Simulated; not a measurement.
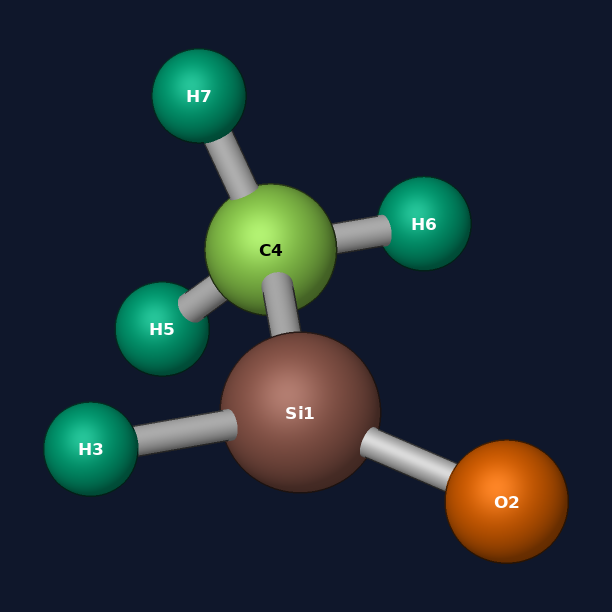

The questions are on Mulliken charges. The geometry was computed by an optimisation with PBE0-D4/def2-TZVP. Level of theory: RKS PBE0-D4/def2-TZVP.

List the Mulliken charges.

```csv
atom,value (e)
Si1,0.53
O2,−0.50
H3,−0.01
C4,−0.50
H5,0.16
H6,0.17
H7,0.16
```

Mulliken values depend strongly on the basis set and can even reverse the polarity of a bond.

Cost: the PBE0-D4/def2-TZVP vibrational analysis behind this (7 atoms in its input) needed 24 s on 4 threads of Arm Neoverse V2. The host was shared with other jobs. The program was a development build.
